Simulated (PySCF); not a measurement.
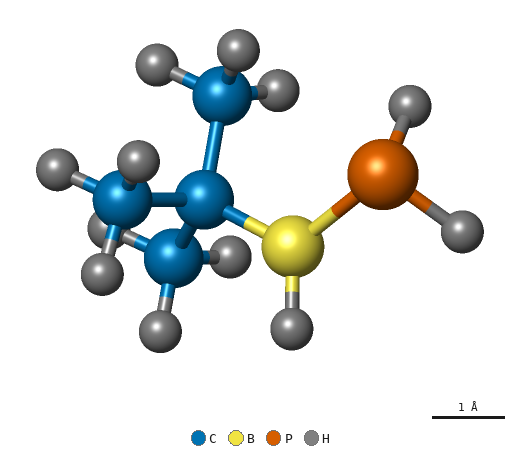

C4H12BP, before the relaxation. Style: ball-and-stick. Shown at a tilt.

The start comes from GFN2-xTB. Its atoms were then displaced at random by about 0.01 Å.

Computed with PBE0-D3(BJ)/def2-SVP geometry optimisation, gas phase in PySCF 2.14.0, density-fitted response routines.

```xyz
18

C     0.3503    1.1253   -0.7794
C    -0.3191    0.0855    0.1147
C    -1.6814   -0.3207   -0.5044
C    -0.5489    0.7318    1.4919
B     0.6120   -1.1764    0.4050
P     2.4697   -1.0915    0.3316
H     1.2736    1.5036   -0.3489
H    -0.3190    2.0103   -0.9140
H     0.5401    0.7441   -1.7497
H    -1.5200   -0.7541   -1.4736
H    -2.3209    0.5465   -0.5862
H    -2.1572   -1.0529    0.1353
H    -1.1232    0.0417    2.1432
H     0.3353    1.0275    1.9770
H    -1.2106    1.6036    1.3786
H     0.1331   -2.1067    0.9132
H     2.7033   -0.5217   -0.9042
H     2.7555   -2.3841   -0.0425
```

Question: What does the optimiser find from here?

Answer: The energy falls by 24.9 kJ/mol in 7 geometry steps. The atom that moves furthest after the best rigid fit is H17 (0.18 Å). By element the largest moves are H 0.18 Å, P 0.12 Å, C 0.07 Å, B 0.07 Å. Some distances before and after: C4–H14 1.051 → 1.102 Å, B5–H16 1.163 → 1.213 Å, C1–H9 1.060 → 1.102 Å, P6–H17 1.381 → 1.420 Å. Bond angles that change, for instance: H13–C4–H15 104.0° → 107.6°, H17–P6–H18 96.3° → 99.4°, C3–C2–B5 112.2° → 109.1°.

Final geometry:

```xyz
18

C     0.3431    1.1949   -0.7551
C    -0.3091    0.1333    0.1315
C    -1.6178   -0.3485   -0.5082
C    -0.6157    0.7384    1.5155
B     0.6060   -1.1170    0.4408
P     2.4736   -1.1547    0.2281
H     1.2756    1.5797   -0.3104
H    -0.3306    2.0566   -0.9007
H     0.5879    0.7956   -1.7527
H    -1.4447   -0.8073   -1.4953
H    -2.3087    0.4999   -0.6567
H    -2.1284   -1.0931    0.1220
H    -1.1095    0.0127    2.1801
H     0.2976    1.0942    2.0200
H    -1.2921    1.6044    1.4041
H     0.1206   -2.0522    1.0421
H     2.6927   -0.6036   -1.0624
H     2.7320   -2.5213   -0.0552
```

The end point in the same view:

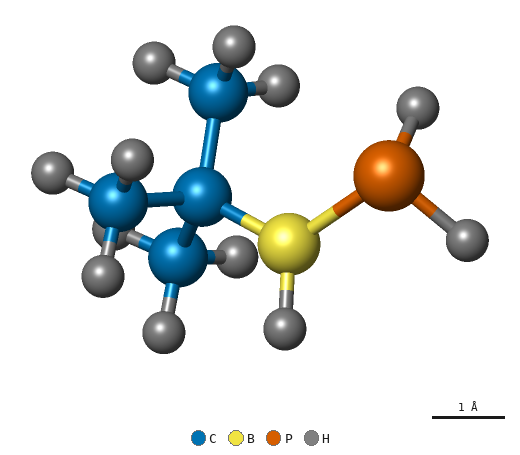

Time and hardware: the PBE0-D3(BJ)/def2-SVP geometry optimisation behind this (18 atoms in its input) took 2 min of wall time on one thread of Arm Neoverse N1, with a peak memory of 0.61 GiB. The host was shared with other jobs, which can slow a run.
